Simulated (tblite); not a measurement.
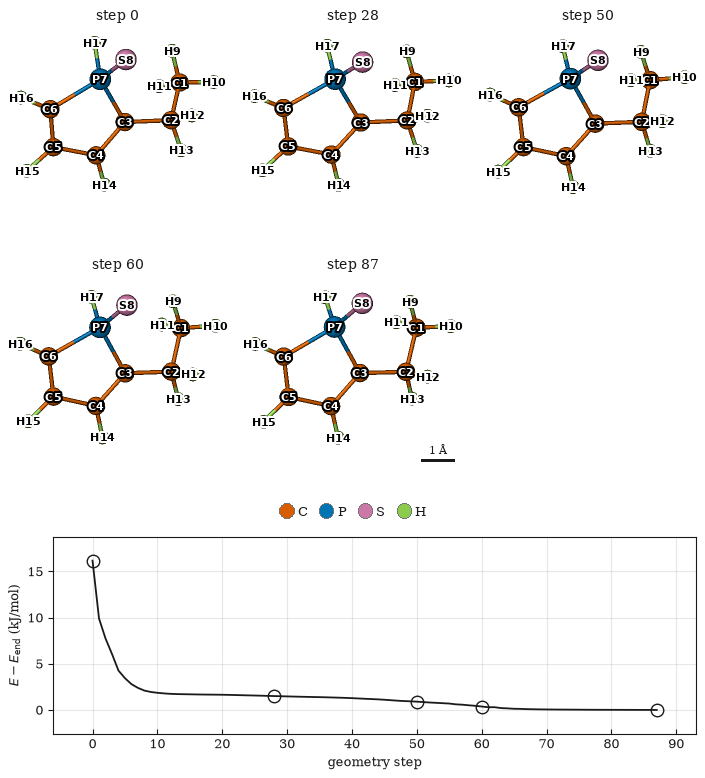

Frames of a relaxation of C6H9PS, marked on the history of the run. A ball-and-stick model, seen from a free direction.

These are results of GFN2-xTB geometry optimisation, gas phase (tblite 0.8.0), not measurements. 

### Describe the path.

H9 moves most after the best rigid fit: 0.47 Å. Largest moves by element: H 0.47 Å, S 0.32 Å, C 0.22 Å, P 0.19 Å. Near-neighbour distances that change, for instance: C3–P7 1.781 → 1.825 Å, C6–P7 1.783 → 1.809 Å, C3–C4 1.365 → 1.343 Å, P7–H17 1.417 → 1.401 Å. Bond angles that change, for instance: S8–P7–H17 108.9° → 116.7°, C6–P7–H17 108.0° → 102.9°, C3–P7–H17 108.0° → 103.9°. Groups turn about C2–C3 by about 25°. Over 87 geometry steps the energy falls by 16.2 kJ/mol. From step 0 to 28: H17 moves most (0.14 Å), energy −14.7 kJ/mol. From step 28 to 50: H atoms move most (0.18 Å), energy −0.61 kJ/mol. From step 50 to 60: S and H atoms move most (0.16 Å), energy −0.53 kJ/mol. From step 60 to 87: H9 moves most (0.11 Å), energy −0.37 kJ/mol.

| step | E − E(0), kJ/mol |
| --- | --- |
| 0 | 0.00 |
| 1 | -6.26 |
| 2 | -8.43 |
| 3 | -10.11 |
| 4 | -11.91 |
| 5 | -12.73 |
| 6 | -13.38 |
| 7 | -13.78 |
| 8 | -14.07 |
| 9 | -14.22 |
| 10 | -14.31 |
| 14 | -14.47 |
| 18 | -14.51 |
| 22 | -14.56 |
| 26 | -14.63 |
| 30 | -14.70 |
| 34 | -14.77 |
| 38 | -14.84 |
| 42 | -14.96 |
| 46 | -15.12 |
| 51 | -15.32 |
| 55 | -15.48 |
| 59 | -15.72 |
| 63 | -15.97 |
| 67 | -16.08 |
| 71 | -16.12 |
| 75 | -16.14 |
| 79 | -16.15 |
| 83 | -16.16 |
| 87 | -16.17 |
